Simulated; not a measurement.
# O on Cu(111): change of the work function, part 2 of 4

Wanted: Δφ(θ) for O/Cu(111), starting from the fcc site.

Plane-wave DFT, PBE, built-in PAW (set soft_1); PAW set soft_1.

So far, work function, upper face (eV): step 2 (the clean slab) 4.79.

## 3. The covered slab, k-mesh 4×4×1, coverage 0.111 ML

System of this step: Cu36O (O/Cu(111)). The cell holds 37 atoms: 36 Cu and 1 O. Its edges and angles: a = 7.658 Å, b = 7.658 Å, c = 25.662 Å, α = 90.0°, β = 90.0°, γ = 60.0°. Vacuum lies along c.

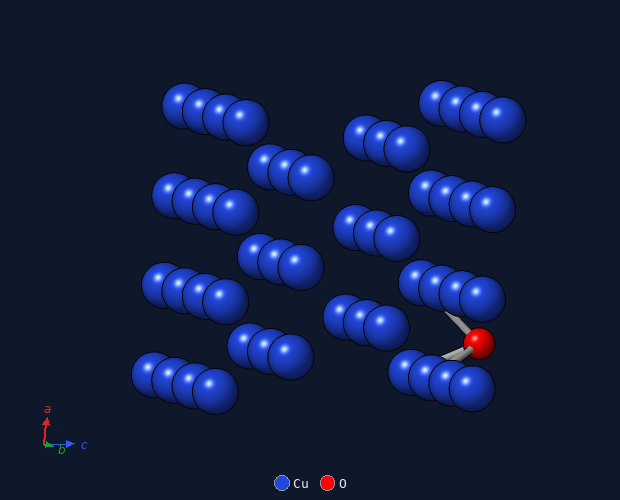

The cell of this step (copper blue, oxygen red). Bonds to atoms that aren't drawn are left out. Some periodic images of atoms are drawn too.

The clean slab as it ended is repeated in the plane and the adsorbate is set on one face; the cell's size fixes the coverage, and the k-mesh shrinks with it to keep the sampling density about even. Adsorbate and upper layers relax, since the dipole depends on the height.

Contents of input.yaml:

```yaml
crystal:
  lattice:
    - [7.6579664403, 1.0e-10, 0.0]
    - [3.8289832201, 6.6319934787, 0.0]
    - [0.0, 0.0, 25.6623614222]
  atoms:
    - { symbol: Cu, position: [0.0, 0.0, 0.3507081773] }
    - { symbol: Cu, position: [0.1111111111, 0.1111111111, 0.431925741] }
    - { symbol: Cu, position: [0.2222222222, 0.2222222222, 0.5131433046] }
    - { symbol: Cu, position: [0.0, 0.0, 0.5943608683] }
    - { symbol: Cu, position: [0.0, 0.3333333333, 0.3507081773] }
    - { symbol: Cu, position: [0.1111111111, 0.4444444444, 0.431925741] }
    - { symbol: Cu, position: [0.2222222222, 0.5555555556, 0.5131433046] }
    - { symbol: Cu, position: [0.0, 0.3333333333, 0.5943608683] }
    - { symbol: Cu, position: [0.0, 0.6666666667, 0.3507081773] }
    - { symbol: Cu, position: [0.1111111111, 0.7777777778, 0.431925741] }
    - { symbol: Cu, position: [0.2222222222, 0.8888888889, 0.5131433046] }
    - { symbol: Cu, position: [0.0, 0.6666666667, 0.5943608683] }
    - { symbol: Cu, position: [0.3333333333, 0.0, 0.3507081773] }
    - { symbol: Cu, position: [0.4444444444, 0.1111111111, 0.431925741] }
    - { symbol: Cu, position: [0.5555555556, 0.2222222222, 0.5131433046] }
    - { symbol: Cu, position: [0.3333333333, 0.0, 0.5943608683] }
    - { symbol: Cu, position: [0.3333333333, 0.3333333333, 0.3507081773] }
    - { symbol: Cu, position: [0.4444444444, 0.4444444444, 0.431925741] }
    - { symbol: Cu, position: [0.5555555556, 0.5555555556, 0.5131433046] }
    - { symbol: Cu, position: [0.3333333333, 0.3333333333, 0.5943608683] }
    - { symbol: Cu, position: [0.3333333333, 0.6666666667, 0.3507081773] }
    - { symbol: Cu, position: [0.4444444444, 0.7777777778, 0.431925741] }
    - { symbol: Cu, position: [0.5555555556, 0.8888888889, 0.5131433046] }
    - { symbol: Cu, position: [0.3333333333, 0.6666666667, 0.5943608683] }
    - { symbol: Cu, position: [0.6666666667, 0.0, 0.3507081773] }
    - { symbol: Cu, position: [0.7777777778, 0.1111111111, 0.431925741] }
    - { symbol: Cu, position: [0.8888888889, 0.2222222222, 0.5131433046] }
    - { symbol: Cu, position: [0.6666666667, 0.0, 0.5943608683] }
    - { symbol: Cu, position: [0.6666666667, 0.3333333333, 0.3507081773] }
    - { symbol: Cu, position: [0.7777777778, 0.4444444444, 0.431925741] }
    - { symbol: Cu, position: [0.8888888889, 0.5555555556, 0.5131433046] }
    - { symbol: Cu, position: [0.6666666667, 0.3333333333, 0.5943608683] }
    - { symbol: Cu, position: [0.6666666667, 0.6666666667, 0.3507081773] }
    - { symbol: Cu, position: [0.7777777778, 0.7777777778, 0.431925741] }
    - { symbol: Cu, position: [0.8888888889, 0.8888888889, 0.5131433046] }
    - { symbol: Cu, position: [0.6666666667, 0.6666666667, 0.5943608683] }
    - { symbol: O, position: [0.1111111111, 0.1111111111, 0.6492918227] }
kpoints:
  mp_grid: { grid: [4, 4, 1] }
hamiltonian:
  xc: pbe
  pseudopotentials: { kind: paw, paw: { folder: soft_1 } }
scf:
  occupations: { method: fermi_dirac, width: 0.1 }
  convergence: { dr2_threshold: 1.0e-08 }
efield:
  axis: 3
  dipole_correction: true
  ramp_position: 0.97
  ramp_width: 0.06
relax:
  f_tol: 0.02
  max_steps: 60
  constraints:
    - { sites: [0, 1, 4, 5, 8, 9, 12, 13, 16, 17, 20, 21, 24, 25, 28, 29, 32, 33] }
output:
  write_potential: true
  write_density: true
  volumetric_format: npy
```

Run with:

```bash
$ dft run input.yaml --threads 4 --pin off --max-ram 16384MiB --backend cpu --events-out ev --progress --plain --runs-dir out
```

Numbers of over 12 decimals in the logs are rounded to 6 here.

What it wrote:

```text
[...]
Crystal: 37 atoms, lattice volume = 1303.329 Å³
Basis set: ecut = 420 eV, 25459 PW (Γ), exchange–correlation on 108×108×360 points (8 copies of the dense FFT grid, shifted against one another)
Bands: 414, of which v1, the nominal top of the filled ones, is band 345 counted from 1 (344 counted from 0)
Symmetry: 6 space group operations
[...]
k-points: 4 of 16 (time reversal used)
[...]
SCF iter   1: F=—  HF=-239097.770239 eV  |F-HF|=—  |Δ(HF+E_count)|=         —  Δρ=1.51e-1  dr2=1.91e2  ethr=3.10e-3  p=-0.000 e·Å  D=-6.63e-6 V/Å  ΔV_dip=0.00 eV  dr2_dipole=1.17e0  V_vac-E_F(+/−)=4.39/4.39 eV  ⟨swp⟩=7.2  Hψ=6882  notcnv=0  defer=153
[...]
SCF iter  16: F=-239064.498067 eV  HF=-239064.498067 eV  |F-HF|=1.84e-7  |Δ(HF+E_count)|=   3.39e-7  Δρ=9.40e-7  dr2=6.15e-9  ethr=1.45e-12  p=-0.197 e·Å  D=-2.73e-2 V/Å  ΔV_dip=0.70 eV  dr2_dipole=8.69e-11  V_vac-E_F(+/−)=5.51/4.81 eV  ⟨swp⟩=9.0  Hψ=10225  notcnv=0
SCF 1 converged in 16 iterations: F = -239064.498067 eV  dr2 = 6.15e-9
[...]
relax step   1: F+E_penalty+E_count = -239064.49806724 eV  Δ(F+E_penalty+E_count) = +0.000e0 eV  max|allowed force component| = 2.191e0 eV/Å  Δτ_max = 0.0000 Å  (16 SCF iters, accepted)
[...]
iter 1 solved again at ethr=7.39e-6 eV; its pass at ethr=3.10e-3 eV (dr2=5.10e-2 eV) is discarded
[...]
SCF iter  12: F=-239064.690148 eV  HF=-239064.690148 eV  |F-HF|=7.13e-8  |Δ(HF+E_count)|=   1.28e-7  Δρ=5.01e-7  dr2=2.32e-9  ethr=1.45e-12  p=-0.169 e·Å  D=-2.35e-2 V/Å  ΔV_dip=0.60 eV  dr2_dipole=5.83e-13  V_vac-E_F(+/−)=5.41/4.81 eV  ⟨swp⟩=8.2  Hψ=9308  notcnv=0
SCF 2 converged in 12 iterations: F = -239064.690148 eV  dr2 = 2.32e-9
[...]
relax step   2: F+E_penalty+E_count = -239064.69014761 eV  Δ(F+E_penalty+E_count) = -1.921e-1 eV  max|allowed force component| = 1.563e0 eV/Å  Δτ_max = 0.0842 Å  (12 SCF iters, accepted)
SCF iter   1: F=—  HF=-239064.939822 eV  |F-HF|=—  |Δ(HF+E_count)|=         —  Δρ=5.97e-3  dr2=3.11e-1  ethr=3.32e-4  p=-0.169 e·Å  D=-2.35e-2 V/Å  ΔV_dip=0.60 eV  dr2_dipole=3.92e-2  V_vac-E_F(+/−)=5.40/4.80 eV  ⟨swp⟩=5.0  Hψ=4228  notcnv=0  defer=189
[...]
SCF iter  13: F=-239064.868826 eV  HF=-239064.868826 eV  |F-HF|=9.85e-8  |Δ(HF+E_count)|=   4.22e-8  Δρ=4.88e-7  dr2=3.60e-9  ethr=1.45e-12  p=-0.112 e·Å  D=-1.55e-2 V/Å  ΔV_dip=0.40 eV  dr2_dipole=2.34e-10  V_vac-E_F(+/−)=5.21/4.81 eV  ⟨swp⟩=8.0  Hψ=9591  notcnv=0
SCF 3 converged in 13 iterations: F = -239064.868826 eV  dr2 = 3.60e-9
relax step   3: F+E_penalty+E_count = -239064.86882622 eV  Δ(F+E_penalty+E_count) = -1.787e-1 eV  max|allowed force component| = 3.023e-1 eV/Å  Δτ_max = 0.1615 Å  (13 SCF iters, accepted)
[...]
relax step   4: F+E_penalty+E_count = -239064.87581012 eV  Δ(F+E_penalty+E_count) = -6.984e-3 eV  max|allowed force component| = 1.135e-1 eV/Å  Δτ_max = 0.0288 Å  (11 SCF iters, accepted)
SCF iter   1: F=—  HF=-239064.877981 eV  |F-HF|=—  |Δ(HF+E_count)|=         —  Δρ=3.76e-4  dr2=1.64e-3  ethr=2.26e-6  p=-0.119 e·Å  D=-1.65e-2 V/Å  ΔV_dip=0.42 eV  dr2_dipole=2.44e-4  V_vac-E_F(+/−)=5.23/4.81 eV  ⟨swp⟩=3.5  Hψ=3207  notcnv=0  defer=189
[...]
SCF iter   9: F=-239064.877456 eV  HF=-239064.877456 eV  |F-HF|=3.54e-8  |Δ(HF+E_count)|=   1.72e-7  Δρ=3.75e-7  dr2=2.83e-9  ethr=1.45e-12  p=-0.118 e·Å  D=-1.63e-2 V/Å  ΔV_dip=0.42 eV  dr2_dipole=5.10e-11  V_vac-E_F(+/−)=5.23/4.81 eV  ⟨swp⟩=8.0  Hψ=9549  notcnv=0
SCF 5 converged in 9 iterations: F = -239064.877456 eV  dr2 = 2.83e-9
relax step   5: F+E_penalty+E_count = -239064.87745636 eV  Δ(F+E_penalty+E_count) = -1.646e-3 eV  max|allowed force component| = 3.015e-3 eV/Å  Δτ_max = 0.0078 Å  (9 SCF iters, accepted)
NSCF: frozen V_eff on 4 k-points
[...]
SCF converged after 9 iterations
Free energy (F): -239064.877456 eV
[...]
Internal energy: -239064.425016 eV  (E = F + TS)
E sigma→0 (E₀):  -239064.651236 eV
Entropy (-TS):   -0.452441 eV (-12.228 meV/atom)
Fermi energy:    2.049951 eV
Dipole field:    D = -0.016335 V/Å  (p = -0.117659 e·Å, saw-weighted, corrected)
Work function:   Φ+ = 5.2286 eV   Φ− = 4.8094 eV
[...]
--- Forces (eV/Å), atoms counted from 1 ---
  atom   1  Cu     0.01380601     0.00797090     0.00509576
  atom   2  Cu    -0.00000000     0.00000000     0.01770074
  atom   3  Cu     0.00261111     0.00150753     0.00097565
  atom   4  Cu    -0.00002728    -0.00001575     0.00061595
  atom   5  Cu     0.00000000    -0.01594180     0.00509576
  atom   6  Cu     0.01100870     0.00736450    -0.01710858
  atom   7  Cu     0.00015591    -0.00009001    -0.00212448
  atom   8  Cu    -0.00000000     0.00003150     0.00061595
  atom   9  Cu    -0.00533873     0.00308232     0.00473017
  atom  10  Cu    -0.00087349    -0.01321606    -0.01710858
  atom  11  Cu     0.00000000    -0.00301505     0.00097565
  atom  12  Cu    -0.00187132     0.00108041     0.00086239
  atom  13  Cu    -0.01380601     0.00797090     0.00509576
  atom  14  Cu     0.01188219     0.00585156    -0.01710858
  atom  15  Cu    -0.00000000     0.00018003    -0.00212448
  atom  16  Cu     0.00002728    -0.00001575     0.00061595
  atom  17  Cu     0.00315253     0.00182012    -0.00216570
  atom  18  Cu    -0.00000000    -0.00000000    -0.04961179
  atom  19  Cu    -0.00015591    -0.00009001    -0.00212448
  atom  20  Cu     0.00101899     0.00058831     0.00049279
  atom  21  Cu     0.00000000    -0.00364023    -0.00216570
  atom  22  Cu     0.00087349    -0.01321606    -0.01710858
  atom  23  Cu     0.00038283    -0.00022103    -0.00209822
  atom  24  Cu     0.00000000    -0.00117663     0.00049279
  atom  25  Cu     0.00000000    -0.00616463     0.00473017
  atom  26  Cu    -0.01188219     0.00585156    -0.01710858
  atom  27  Cu    -0.00261111     0.00150753     0.00097565
  atom  28  Cu     0.00000000    -0.00216082     0.00086239
  atom  29  Cu    -0.00315253     0.00182012    -0.00216570
  atom  30  Cu    -0.01100870     0.00736450    -0.01710858
  atom  31  Cu    -0.00000000     0.00044206    -0.00209822
  atom  32  Cu    -0.00101899     0.00058831     0.00049279
  atom  33  Cu     0.00533873     0.00308232     0.00473017
  atom  34  Cu    -0.00000000     0.00000000     0.11301904
  atom  35  Cu    -0.00038283    -0.00022103    -0.00209822
  atom  36  Cu     0.00187132     0.00108041     0.00086239
  atom  37  O      0.00000000     0.00000000     0.00235244
  max |Σ_I F_I| component: 3.81e-5 eV/Å
--- Band table (eV) ---
  k-point 0: bands = [... 341 lower, 1.0629, 1.0629, 1.3721, 1.6870, 1.6870, 1.7054, 1.9786, 2.1477, ... 65 higher]
  k-point 1: bands = [... 341 lower, 1.2425, 1.3402, 1.4323, 1.6133, 1.7811, 2.1216, 2.4980, 2.6232, ... 65 higher]
  k-point 2: bands = [... 341 lower, 1.9204, 1.9441, 1.9885, 2.0274, 2.1651, 2.2582, 2.5140, 2.6463, ... 65 higher]
  k-point 3: bands = [... 341 lower, 1.8935, 1.9121, 2.0043, 2.0483, 2.4735, 2.5297, 2.5563, 2.6124, ... 65 higher]
--- Relaxed structure (5 steps of the walk, 5 accepted, 0 SCFs on fresh bases) ---
  F+E_penalty+E_count = -239064.87745636 eV   max|allowed force component| = 3.015e-3 eV/Å
  atoms:
    - { symbol: Cu, position: [1.1111113280699718e-11, 1.111111328069972e-11, 0.3507081773] }
    - { symbol: Cu, position: [0.111111, 0.111111, 0.431925741] }
    - { symbol: Cu, position: [0.221558, 0.221558, 0.513534] }
    - { symbol: Cu, position: [-0.0052378, -0.0052378, 0.597622] }
    - { symbol: Cu, position: [1.1111167541599798e-11, 0.333333, 0.3507081773] }
    - { symbol: Cu, position: [0.111111, 0.444444, 0.431925741] }
    - { symbol: Cu, position: [0.221286, 0.556024, 0.512466] }
    - { symbol: Cu, position: [-0.0052378, 0.343809, 0.597622] }
    - { symbol: Cu, position: [-2.2222168549745902e-11, 0.666667, 0.3507081773] }
    - { symbol: Cu, position: [0.111111, 0.777778, 0.431925741] }
    - { symbol: Cu, position: [0.221558, 0.890217, 0.513534] }
    - { symbol: Cu, position: [-0.000771582, 0.667052, 0.592727] }
    - { symbol: Cu, position: [0.333333, 1.1111113280699722e-11, 0.3507081773] }
    - { symbol: Cu, position: [0.444444, 0.111111, 0.431925741] }
    - { symbol: Cu, position: [0.556024, 0.221286, 0.512466] }
    - { symbol: Cu, position: [0.343809, -0.0052378, 0.597622] }
    - { symbol: Cu, position: [0.333333, 0.333333, 0.3507081773] }
    - { symbol: Cu, position: [0.444444, 0.444444, 0.431925741] }
    - { symbol: Cu, position: [0.556024, 0.556024, 0.512466] }
    - { symbol: Cu, position: [0.335573, 0.335573, 0.592868] }
    - { symbol: Cu, position: [0.333333, 0.666667, 0.3507081773] }
    - { symbol: Cu, position: [0.444444, 0.777778, 0.431925741] }
    - { symbol: Cu, position: [0.552296, 0.890519, 0.513298] }
    - { symbol: Cu, position: [0.335573, 0.662188, 0.592868] }
    - { symbol: Cu, position: [0.666667, -2.2222204306928896e-11, 0.3507081773] }
    - { symbol: Cu, position: [0.777778, 0.111111, 0.431925741] }
    - { symbol: Cu, position: [0.890217, 0.221558, 0.513534] }
    - { symbol: Cu, position: [0.667052, -0.000771582, 0.592727] }
    - { symbol: Cu, position: [0.666667, 0.333333, 0.3507081773] }
    - { symbol: Cu, position: [0.777778, 0.444444, 0.431925741] }
    - { symbol: Cu, position: [0.890519, 0.552296, 0.513298] }
    - { symbol: Cu, position: [0.662188, 0.335573, 0.592868] }
    - { symbol: Cu, position: [0.666667, 0.666667, 0.3507081773] }
    - { symbol: Cu, position: [0.777778, 0.777778, 0.431925741] }
    - { symbol: Cu, position: [0.890519, 0.890519, 0.513298] }
    - { symbol: Cu, position: [0.667052, 0.667052, 0.592727] }
    - { symbol: O, position: [0.111111, 0.111111, 0.640331] }
```

It took 14 min on 4 threads of Arm Neoverse V1, shared host; peak memory 9.3 GiB.

This run has no spin polarisation, although Cu can carry a moment.

Relaxation path:

```tsv
step	energy less that of the first step (eV)	largest force component (eV/Å)
1	0.0000	2.1909
2	-0.1921	1.5628
3	-0.3708	0.3023
4	-0.3777	0.1135
5	-0.3794	0.0030
```

The run keeps the 6 symmetry operations that it works with, so distortions that break them were not tested.

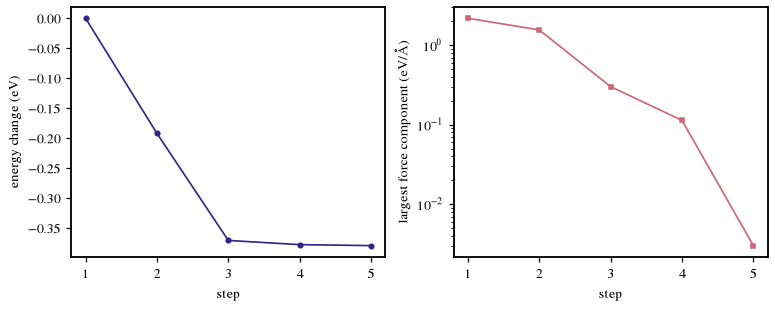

Energy and largest force along the relaxation.

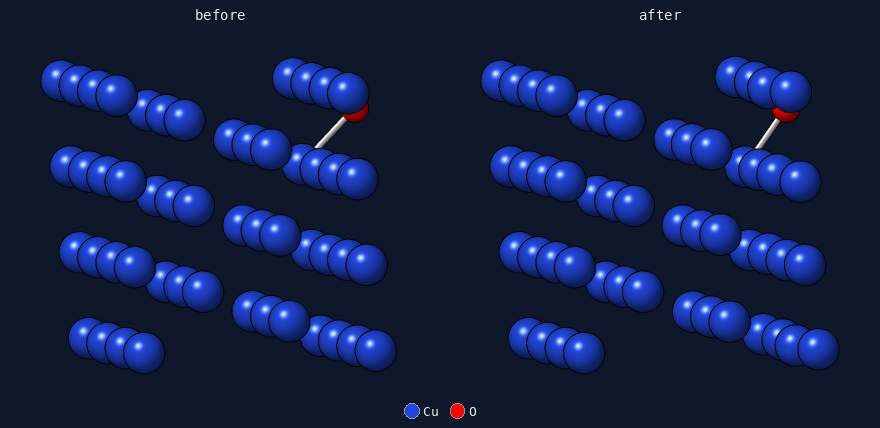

The structure before and after the relaxation, drawn at the same scale. Bonds to atoms that aren't drawn are left out.

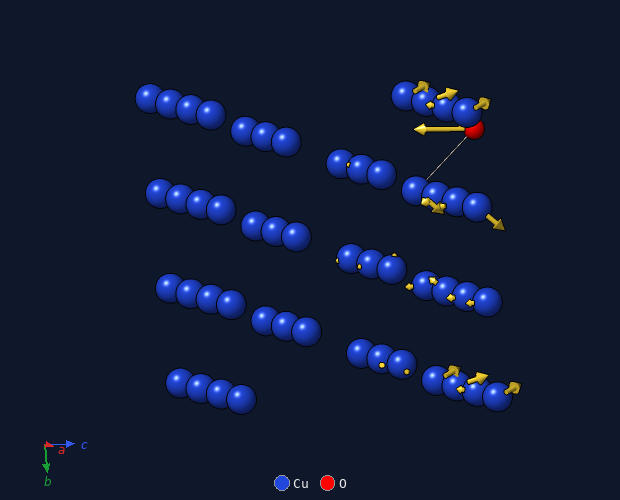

Displacements in the relaxation, exaggerated; the longest in the cell stands for 0.23 Å. Bonds to atoms that aren't drawn are left out. Some periodic images of atoms are drawn too.

The atoms that moved most (Å):

```tsv
atom	dx	dy	dz	length
O37	0.000	0.000	-0.230	0.230
Cu8	0.000	0.069	0.084	0.109
Cu4	-0.060	-0.035	0.084	0.109
Cu16	0.060	-0.035	0.084	0.109
Cu24	0.000	-0.030	-0.038	0.048
Cu32	-0.026	0.015	-0.038	0.048
Cu20	0.026	0.015	-0.038	0.048
Cu36	0.004	0.003	-0.042	0.042
```

Final coordinates:

```
Cu O
1.0
     7.65797    0.00000    0.00000
     3.82898    6.63199    0.00000
     0.00000    0.00000   25.66236
Cu O
36 1
Direct
  0.00000 0.00000 0.35071
  0.11111 0.11111 0.43193
  0.22156 0.22156 0.51353
  0.99476 0.99476 0.59762
  0.00000 0.33333 0.35071
  0.11111 0.44444 0.43193
  0.22129 0.55602 0.51247
  0.99476 0.34381 0.59762
  0.00000 0.66667 0.35071
  0.11111 0.77778 0.43193
  0.22156 0.89022 0.51353
  0.99923 0.66705 0.59273
  0.33333 0.00000 0.35071
  0.44444 0.11111 0.43193
  0.55602 0.22129 0.51247
  0.34381 0.99476 0.59762
  0.33333 0.33333 0.35071
  0.44444 0.44444 0.43193
  0.55602 0.55602 0.51247
  0.33557 0.33557 0.59287
  0.33333 0.66667 0.35071
  0.44444 0.77778 0.43193
  0.55230 0.89052 0.51330
  0.33557 0.66219 0.59287
  0.66667 0.00000 0.35071
  0.77778 0.11111 0.43193
  0.89022 0.22156 0.51353
  0.66705 0.99923 0.59273
  0.66667 0.33333 0.35071
  0.77778 0.44444 0.43193
  0.89052 0.55230 0.51330
  0.66219 0.33557 0.59287
  0.66667 0.66667 0.35071
  0.77778 0.77778 0.43193
  0.89052 0.89052 0.51330
  0.66705 0.66705 0.59273
  0.11111 0.11111 0.64033
```

Numbers from this step:

```yaml
energy_at_zero_smearing: -239064.6512 eV
work_function_upper_face: 5.229 eV
work_function_lower_face: 4.809 eV
dipole_along_the_normal: -0.1177 e·Å
step_between_the_vacuum_levels: 0.4192 eV
```

Running mean over 2.084 Å of the planar mean; the ramp of the sawtooth is left out. The electron's electrostatic potential energy less the Fermi level by z:

```tsv
z (Å)	electron's electrostatic potential energy less the Fermi level (eV)
3	4.81
4	4.81
5	4.81
6	4.76
7	4.13
8	-3.23
9	-9.44
10	-9.69
11	-9.75
12	-9.74
13	-9.74
14	-9.70
15	-9.67
16	-6.46
17	3.15
18	5.07
19	5.22
20	5.23
21	5.23
22	5.23
```

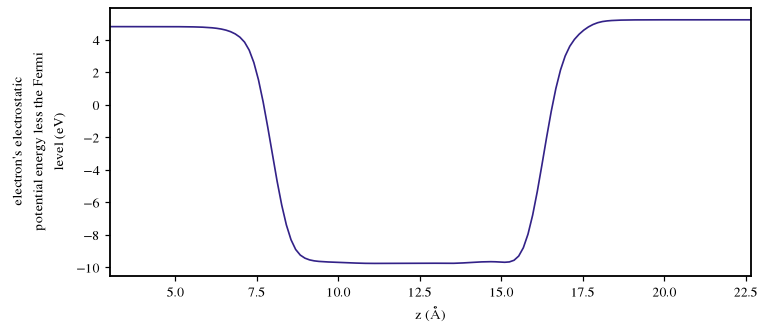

Electron's electrostatic potential energy less the Fermi level against z.

The relaxation took 5 steps and lowered the energy by 0.38 eV; the largest force on the free atoms ends at 0.0030 eV/Å.

The covered face has 5.23 eV, +0.44 eV against the clean one; the bare back face has moved by +0.02 eV, a measure of how thin the slab is.

[end of part 2 of 4]

[Logs are printed without paths, hosts, clocks, repeated set-up lines and the standing remarks that a program may print on its own settings, such as how far it seeks lower states.]

[Hosts, paths, dates, database ids (printed as entryN), source tags and the programs' standing remarks are cut or masked in the printed files.]

[Maps of the electrostatic potential energy from the program leave out the sawtooth potential of an applied field or a dipole correction, so their vacuum need not be flat; planar profiles and work functions include it.]
